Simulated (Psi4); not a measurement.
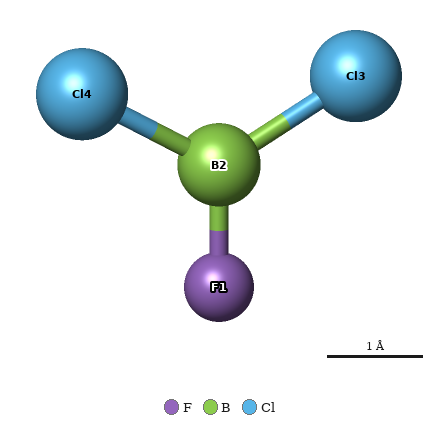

*The input geometry (ball-and-stick view, seen at a tilt; atoms are numbered from 1 in the order of the input).*

Bond lengths as drawn: B–Cl 1.75 Å and B–F 1.31 Å.

**Single-point calculation of BCl2F**

- system: BCl2F
- method: MP2-F12/cc-pVDZ-F12, RHF (Psi4 1.11)

The geometry was optimised with M06-2X/6-31G**.

## The input (calc.in)
```
memory 1600 MB

molecule mol {
  0 1
  F      0.21660419    -2.20704138    -1.47952516
  B      0.01539749    -0.15698144    -0.10530877
  Cl    -2.94140974     0.70622656     1.08256552
  Cl     2.70993340     1.65235007     0.49858156
  units bohr
}

set {
  basis cc-pVDZ-F12
  freeze_core true
}

e_tot = energy("mp2-f12")
```

Launch command:
```bash
psi4 -n 1 calc.in calc.out
```

## Output
```
Psi4 1.11 release

    SCF Algorithm Type (re)set to DF.

   => Loading Basis Set <=

    Name: CC-PVDZ-F12
    Role: ORBITAL
    Keyword: BASIS

         ---------------------------------------------------------
                                   SCF
                              RHF Reference
                        1 Threads,   1525 MiB Core
         ---------------------------------------------------------

  ==> Geometry <==

    Molecular point group: c1
    Full point group: C1

    Geometry (in Bohr), charge = 0, multiplicity = 1:

       Center              X                  Y                   Z               Mass
    ------------   -----------------  -----------------  -----------------  -----------------
         F            0.254723123997    -2.595435390903    -1.739896360759    18.998403162730
         B            0.053516423997    -0.545375450903    -0.365679970759    11.009305360000
         CL          -2.903290806003     0.317832549097     0.822194319241    34.968852682000
         CL           2.748052333997     1.263956059097     0.238210359241    34.968852682000

  Running in c1 symmetry.

  Rotational constants: A =      0.23577  B =      0.10379  C =      0.07206 [cm^-1]
  Rotational constants: A =   7068.23660  B =   3111.48317  C =   2160.44250 [MHz]
  Nuclear repulsion =  181.013431950448137

  Charge       = 0
  Multiplicity = 1
  Electrons    = 48
  Nalpha       = 24
  Nbeta        = 24

  ==> Algorithm <==

  SCF Algorithm Type is DF.
  DIIS enabled.
  MOM disabled.
  Fractional occupation disabled.
  Guess Type is SAD.
  Energy threshold   = 1.00e-08
  Density threshold  = 1.00e-08
  Integral threshold = 1.00e-12

  ==> Primary Basis <==

  Basis Set: CC-PVDZ-F12
    Blend: CC-PVDZ-F12
    Number of shells: 54
    Number of basis functions: 138
    Number of Cartesian functions: 148
    Spherical Harmonics?: true
    Max angular momentum: 2

   => Loading Basis Set <=

    Name: (CC-PVDZ-F12 AUX)
    Role: RIFIT
    Keyword: DF_BASIS_F12

  ==> Integral Setup <==

  DFHelper Memory: AOs need 0.093 GiB; user supplied 1.118 GiB.
  SCF_SUBTYPE=INCORE selected. In-core MEM_DF algorithm will be used.
  Using in-core AOs.

  ==> MemDFJK: Density-Fitted J/K Matrices <==

    J tasked:                   Yes
    K tasked:                   Yes
    wK tasked:                   No
    Memory [MiB]:              1144
    Algorithm:                 Core
    Schwarz Cutoff:           1E-12
    Mask sparsity (%):       2.7095
    Fitting Condition:        1E-10

   => Auxiliary Basis Set <=

  Basis Set: (CC-PVDZ-F12 AUX)
    Blend: DEF2-QZVPP-RI
    Number of shells: 148
    Number of basis functions: 616
    Number of Cartesian functions: 826
    Spherical Harmonics?: true
    Max angular momentum: 5

  Minimum eigenvalue in the overlap matrix is 7.0005641928E-04.
  Reciprocal condition number of the overlap matrix is 9.7157001815E-05.
    Using symmetric orthogonalization.

  ==> Pre-Iterations <==

  SCF Guess: Superposition of Atomic Densities via on-the-fly atomic UHF (no occupation information).

   -------------------------
    Irrep   Nso     Nmo
   -------------------------
     A        138     138
   -------------------------
    Total     138     138
   -------------------------

  ==> Iterations <==

                           Total Energy        Delta E     RMS |[F,P]|

   @DF-RHF iter SAD: -1042.83479341524185   -1.04283e+03   0.00000e+00
   @DF-RHF iter   1: -1043.30511907975438   -4.70326e-01   2.75088e-03 DIIS/ADIIS
   @DF-RHF iter   2: -1043.33907715062992   -3.39581e-02   1.64213e-03 DIIS/ADIIS
   @DF-RHF iter   3: -1043.35317724514766   -1.41001e-02   2.17512e-04 DIIS/ADIIS
   @DF-RHF iter   4: -1043.35384843629367   -6.71191e-04   7.59797e-05 DIIS
   @DF-RHF iter   5: -1043.35400315498578   -1.54719e-04   2.08801e-05 DIIS
   @DF-RHF iter   6: -1043.35401322287566   -1.00679e-05   7.19601e-06 DIIS
   @DF-RHF iter   7: -1043.35401415629849   -9.33423e-07   1.53759e-06 DIIS
   @DF-RHF iter   8: -1043.35401420645121   -5.01527e-08   4.25918e-07 DIIS
   @DF-RHF iter   9: -1043.35401421082611   -4.37490e-09   1.20251e-07 DIIS
   @DF-RHF iter  10: -1043.35401421117399   -3.47882e-10   2.77837e-08 DIIS
   @DF-RHF iter  11: -1043.35401421119332   -1.93268e-11   7.71643e-09 DIIS
  Energy and wave function converged.

  ==> Post-Iterations <==

    Orbital Energies [Eh]
    ---------------------

    Doubly Occupied:

       1A   -104.861252     2A   -104.861251     3A    -26.344724
       4A    -10.588394     5A    -10.588385     6A     -8.055617
       7A     -8.055617     8A     -8.053294     9A     -8.053293
      10A     -8.052991    11A     -8.052991    12A     -7.784024
      13A     -1.662862    14A     -1.160252    15A     -1.123408
      16A     -0.822396    17A     -0.737539    18A     -0.719543
      19A     -0.665987    20A     -0.565903    21A     -0.524631
      22A     -0.512744    23A     -0.485847    24A     -0.472410

    Virtual:

      25A      0.042928    26A      0.047200    27A      0.050308
      28A      0.050714    29A      0.101175    30A      0.112240
      31A      0.116150    32A      0.132331    33A      0.143424
      34A      0.152348    35A      0.164826    36A      0.199296
      37A      0.220317    38A      0.221851    39A      0.236165
      40A      0.239057    41A      0.290039    42A      0.297189
      43A      0.336023    44A      0.384200    45A      0.404264
      46A      0.409534    47A      0.457465    48A      0.486041
      49A      0.505427    50A      0.522204    51A      0.576190
      52A      0.579659    53A      0.594582    54A      0.611510
      55A      0.612642    56A      0.629540    57A      0.635779
      58A      0.663968    59A      0.699750    60A      0.726874
      61A      0.812292    62A      0.853192    63A      0.893705
      64A      0.938436    65A      0.987274    66A      0.998249
      67A      1.012629    68A      1.171652    69A      1.178999
      70A      1.225187    71A      1.279300    72A      1.279328
      73A      1.314714    74A      1.450389    75A      1.453083
      76A      1.505668    77A      1.750887    78A      1.814001
      79A      1.826216    80A      1.880621    81A      1.943499
      82A      1.957966    83A      1.981680    84A      2.035308
      85A      2.048989    86A      2.081222    87A      2.086403
      88A      2.118096    89A      2.124296    90A      2.168894
      91A      2.179042    92A      2.189097    93A      2.196802
      94A      2.204533    95A      2.335635    96A      2.339941
      97A      2.454088    98A      2.501539    99A      2.601520
     100A      2.701817   101A      2.708717   102A      2.729828
     103A      2.823847   104A      3.185020   105A      4.861773
     106A      4.908535   107A      5.174629   108A      5.436383
     109A      5.539228   110A      5.709150   111A      5.795975
     112A      5.854813   113A      5.915008   114A      5.995941
     115A      6.108065   116A      6.183379   117A      6.434884
     118A      6.906771   119A     10.638978   120A     10.640289
     121A     10.641871   122A     10.646572   123A     10.676286
     124A     10.685828   125A     10.700738   126A     10.717132
     127A     10.747998   128A     10.781659   129A     12.888271
     130A     19.766085   131A     19.767500   132A     19.768053
     133A     19.770998   134A     19.789520   135A     19.803650
     136A     20.983089   137A     21.020155   138A     21.391512

    Final Occupation by Irrep:
              A
    DOCC [    24 ]
    NA   [    24 ]
    NB   [    24 ]

  @DF-RHF Final Energy: -1043.35401421119332

   => Energetics <=

    Nuclear Repulsion Energy =            181.0134319504481368
    One-Electron Energy =               -1803.1241765436877813
    Two-Electron Energy =                 578.7567303820463849
    Total Energy =                      -1043.3540142111933164

Computation Completed

Properties will be evaluated at   0.000000,   0.000000,   0.000000 [a0]

Properties computed using the SCF density matrix

 Multipole Moments:

 ------------------------------------------------------------------------------------
     Multipole            Electronic (a.u.)      Nuclear  (a.u.)        Total (a.u.)
 ------------------------------------------------------------------------------------

 L = 1.  Multiply by 2.5417464519 to convert [e a0] to [Debye]
 Dipole X            :          0.0684733           -0.0789638           -0.0104905
 Dipole Y            :         -0.6977799            0.8046106            0.1068307
 Dipole Z            :         -0.4678457            0.5394124            0.0715667
 Magnitude           :                                                    0.1290141

 ------------------------------------------------------------------------------------

	total time  =          4 seconds =       0.07 minutes

  //>>>>>>>>>>>>>>>>>>>>>>>>>>>>>>>>>>>//
  //               DFMP2               //
  //<<<<<<<<<<<<<<<<<<<<<<<<<<<<<<<<<<<//

   => Loading Basis Set <=

    Name: (CC-PVDZ-F12 AUX)
    Role: RIFIT
    Keyword: DF_BASIS_F12

	 --------------------------------------------------------
	                          DF-MP2
	      2nd-Order Density-Fitted Moller-Plesset Theory
	              RMP2 Wavefunction,   1 Threads

	 --------------------------------------------------------

   => Auxiliary Basis Set <=

  Basis Set: (CC-PVDZ-F12 AUX)
    Blend: DEF2-QZVPP-RI
    Number of shells: 148
    Number of basis functions: 616
    Number of Cartesian functions: 826
    Spherical Harmonics?: true
    Max angular momentum: 5

	 --------------------------------------------------------
	                 NBF =   138, NAUX =   616
	 --------------------------------------------------------
	   CLASS    FOCC     OCC    AOCC    AVIR     VIR    FVIR
	   PAIRS      12      24      12     114     114       0
	 --------------------------------------------------------

	-----------------------------------------------------------
	 ==================> DF-MP2 Energies <====================
	-----------------------------------------------------------
	 Reference Energy          =   -1043.3540142111933164 [Eh]
	 Singles Energy            =      -0.0000000000000000 [Eh]
	 Same-Spin Energy          =      -0.1729933298037866 [Eh]
	 Opposite-Spin Energy      =      -0.4601243656323932 [Eh]
	 Correlation Energy        =      -0.6331176954361798 [Eh]
	 Total Energy              =   -1043.9871319066294291 [Eh]
	-----------------------------------------------------------
	 ================> DF-SCS-MP2 Energies <==================
	-----------------------------------------------------------
	 SCS Same-Spin Scale       =       0.3333333333333333 [-]
	 SCS Opposite-Spin Scale   =       1.2000000000000000 [-]
	 SCS Same-Spin Energy      =      -0.0576644432679289 [Eh]
	 SCS Opposite-Spin Energy  =      -0.5521492387588719 [Eh]
	 SCS Correlation Energy    =      -0.6098136820268008 [Eh]
	 SCS Total Energy          =   -1043.9638278932200137 [Eh]
	-----------------------------------------------------------

	total time  =          1 seconds =       0.02 minutes

  //>>>>>>>>>>>>>>>>>>>>>>>>>>>>>>>>>>>//
  //              MP2-F12              //
  //<<<<<<<<<<<<<<<<<<<<<<<<<<<<<<<<<<<//

 -----------------------------------------------------------
                      DF-MP2-F12/3C(FIX)
             Density-Fitted Explicitly Correlated
               2nd Order Moeller-Plesset Theory
                RMP2 Wavefunction,  1 Threads

 -----------------------------------------------------------

 Using DF INCORE algorithm

 ===> Forming the OBS and CABS <===

  Orbital Basis Set (OBS)
  Basis Set: CC-PVDZ-F12
    Blend: CC-PVDZ-F12
    Number of shells: 54
    Number of basis functions: 138
    Number of Cartesian functions: 148
    Spherical Harmonics?: true
    Max angular momentum: 2

  Complementary Auxiliary Basis Set (CABS)
    Orthogonalizing basis for space RIBS.
    0 linear dependencies will be 'removed'.
    Projecting out 'ALL' from 'RIBS' to obtain space 'CABS'
    0 linear dependencies will be 'removed'.
        Orbital space before projecting out:    (n = 1): 402
        Orbital space after projecting out:     (n = 1): 264

  Basis Set: CABS
    Blend: CC-PVDZ-F12 + CC-PVDZ-F12-OPTRI
    Number of shells: 118
    Number of basis functions: 402
    Number of Cartesian functions: 488
    Spherical Harmonics?: true
    Max angular momentum: 4

  Auxiliary Basis Set
  Basis Set: (CC-PVDZ-F12 AUX)
    Blend: DEF2-QZVPP-RI
    Number of shells: 148
    Number of basis functions: 616
    Number of Cartesian functions: 826
    Spherical Harmonics?: true
    Max angular momentum: 5

  Frozen Core Orbitals:  12

  ----------------------------------------
      NOCC   NOBS   NCABS    NRI   NAUX
  ----------------------------------------
        24    138     264    402    616
  ----------------------------------------

 ===> Forming the Integrals <===
 No screening will be used to compute integrals
   Fock Matrix
   One-Electron Integrals
     Forming J
     Forming K

 ===> Forming the F12 Intermediate Tensors <===
   [J_AB]^(-1)
   V Intermediate
   X Intermediate
   C Intermediate
   B Intermediate

 ===> Computing F12/3C(FIX) Energy Correction <===

  i   j  |     E_F12(Singlet)     E_F12(Triplet)            E_F12
 ----------------------------------------------------------------------
 13  13  |    -0.002897986240     0.000000000000      -0.002897986240
 13  14  |    -0.000064528929    -0.000029515121      -0.000094044050
 13  15  |    -0.000067406176    -0.000031984705      -0.000099390880
 13  16  |    -0.006579948638    -0.001022414893      -0.007602363531
 13  17  |    -0.006428449864    -0.001287977417      -0.007716427281
 13  18  |    -0.007151388722    -0.001417360225      -0.008568748947
 13  19  |    -0.000611936387    -0.000115556846      -0.000727493233
 13  20  |    -0.001265183949    -0.000313819827      -0.001579003775
 13  21  |    -0.000363579924    -0.000097078289      -0.000460658212
 13  22  |    -0.000267248691    -0.000067094872      -0.000334343563
 13  23  |    -0.000011362166    -0.000021674871      -0.000033037037
 13  24  |    -0.000073483057    -0.000030072088      -0.000103555145
 14  14  |    -0.001586607189     0.000000000000      -0.001586607189
 14  15  |    -0.003062638431    -0.000036450469      -0.003099088900
 14  16  |    -0.000318540292    -0.000089187843      -0.000407728136
 14  17  |    -0.000541621932    -0.000132833644      -0.000674455575
 14  18  |    -0.000182294498    -0.000080446502      -0.000262741000
 14  19  |    -0.003407885035    -0.000381579352      -0.003789464387
 14  20  |    -0.003754381306    -0.000422476387      -0.004176857693
 14  21  |    -0.003356337081    -0.000675011652      -0.004031348733
 14  22  |    -0.003475280227    -0.000670070716      -0.004145350944
 14  23  |    -0.003627733230    -0.000726217124      -0.004353950354
 14  24  |    -0.003699984990    -0.000705715327      -0.004405700317
 15  15  |    -0.001527007334     0.000000000000      -0.001527007334
 15  16  |    -0.000303546215    -0.000089373788      -0.000392920004
 15  17  |    -0.000575211289    -0.000108062173      -0.000683273463
 15  18  |    -0.000132495336    -0.000073630021      -0.000206125357
 15  19  |    -0.003235250617    -0.000497277323      -0.003732527940
 15  20  |    -0.003757122348    -0.000405531467      -0.004162653815
 15  21  |    -0.003557117615    -0.000662434442      -0.004219552057
 15  22  |    -0.003785535044    -0.000661240874      -0.004446775918
 15  23  |    -0.003996719645    -0.000710766143      -0.004707485788
 15  24  |    -0.003961426163    -0.000709555210      -0.004670981373
 16  16  |    -0.004177059962     0.000000000000      -0.004177059962
 16  17  |    -0.003073787469    -0.002071567289      -0.005145354758
 16  18  |    -0.003320453290    -0.002296308949      -0.005616762240
 16  19  |    -0.000961050414    -0.000117022822      -0.001078073236
 16  20  |    -0.000963119970    -0.000566084358      -0.001529204328
 16  21  |    -0.000395870669    -0.000237017644      -0.000632888313
 16  22  |    -0.000533261054    -0.000134795979      -0.000668057033
 16  23  |    -0.000257973935    -0.000118877625      -0.000376851560
 16  24  |    -0.000295645270    -0.000119077427      -0.000414722697
 17  17  |    -0.003863696202     0.000000000000      -0.003863696202
 17  18  |    -0.003055935458    -0.002376481063      -0.005432416521
 17  19  |    -0.000722934254    -0.000287778167      -0.001010712421
 17  20  |    -0.002156203752    -0.000176672945      -0.002332876697
 17  21  |    -0.000467064195    -0.000295055359      -0.000762119554
 17  22  |    -0.000625265099    -0.000254949438      -0.000880214537
 17  23  |    -0.000370241335    -0.000186944763      -0.000557186098
 17  24  |    -0.000472300958    -0.000184520875      -0.000656821833
 18  18  |    -0.004712819462     0.000000000000      -0.004712819462
 18  19  |    -0.000346635241    -0.000279498827      -0.000626134068
 18  20  |    -0.000707641390    -0.000576431898      -0.001284073288
 18  21  |    -0.000640562368    -0.000067148677      -0.000707711045
 18  22  |    -0.000186456857    -0.000169629182      -0.000356086039
 18  23  |    -0.000163250916    -0.000055905964      -0.000219156881
 18  24  |    -0.000089740737    -0.000091278552      -0.000181019289
 19  19  |    -0.002319469637     0.000000000000      -0.002319469637
 19  20  |    -0.003760896514    -0.000357612457      -0.004118508971
 19  21  |    -0.001845443453    -0.000924863839      -0.002770307293
 19  22  |    -0.001873349387    -0.000901738156      -0.002775087543
 19  23  |    -0.001861382015    -0.000979972881      -0.002841354896
 19  24  |    -0.002498790113    -0.000833738273      -0.003332528385
 20  20  |    -0.002351769320     0.000000000000      -0.002351769320
 20  21  |    -0.001652038418    -0.000978465681      -0.002630504099
 20  22  |    -0.002121544055    -0.000821294081      -0.002942838135
 20  23  |    -0.001758652045    -0.000986287721      -0.002744939765
 20  24  |    -0.001783866259    -0.000949243345      -0.002733109604
 21  21  |    -0.002415018424     0.000000000000      -0.002415018424
 21  22  |    -0.001794319174    -0.001012532758      -0.002806851932
 21  23  |    -0.005260038132    -0.000059020693      -0.005319058825
 21  24  |    -0.001906096514    -0.001045985642      -0.002952082156
 22  22  |    -0.002673104620     0.000000000000      -0.002673104620
 22  23  |    -0.001994554073    -0.001078109199      -0.003072663271
 22  24  |    -0.005013006577    -0.000258848591      -0.005271855168
 23  23  |    -0.002954535394     0.000000000000      -0.002954535394
 23  24  |    -0.002128540923    -0.001120962102      -0.003249503025
 24  24  |    -0.002986494089     0.000000000000      -0.002986494089

 ===> DF-MP2-F12/3C(FIX) Energies <===

     RHF Reference Energy:              -1043.354014211193
     CABS Singles Correction:            -0.012346547419
     CABS-corrected Reference Energy:   -1043.366360758613
     MP2 Correlation Energy:             -0.633117695436
     F12/3C(FIX) Correction Energy:      -0.198383250787
     MP2-F12/3C(FIX) Correlation Energy: -0.831500946223
  Total DF-MP2-F12/3C(FIX) Energy:      -1044.197861704836

	total time  =        100 seconds =       1.67 minutes

    Psi4 run time: 0:01:45.08
```

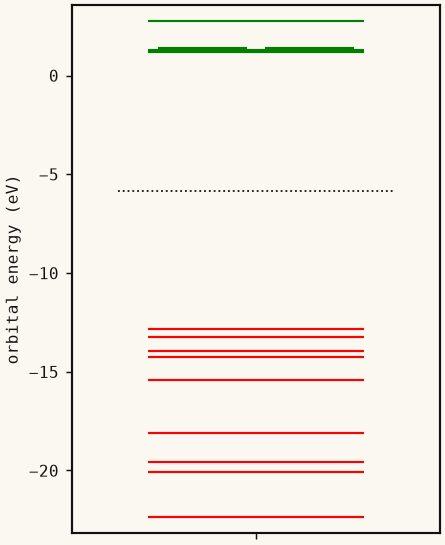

*Orbital energies near the frontier (SCF reference); the dotted line parts filled from empty levels, and levels within 0.02 eV of each other stand side by side.*

Highest filled −12.85 eV, lowest empty 1.17 eV, 14.02 eV apart.

## Key numbers

```csv
quantity,value
outcome,converged
total energy,−1044.197862 hartree
SCF energy,−1043.354014 hartree
MP2 energy,−1043.987132 hartree
correlation energy,−0.831501 hartree
basis functions,138
HOMO of the SCF reference,−12.85 eV
LUMO of the SCF reference,1.17 eV
hardware,"1 thread of Intel Xeon @ 2.50GHz (Skylake/Cascade Lake), 12 GiB of memory available, shared host"
wall time,1.8 min
peak memory,3.3 GiB
```
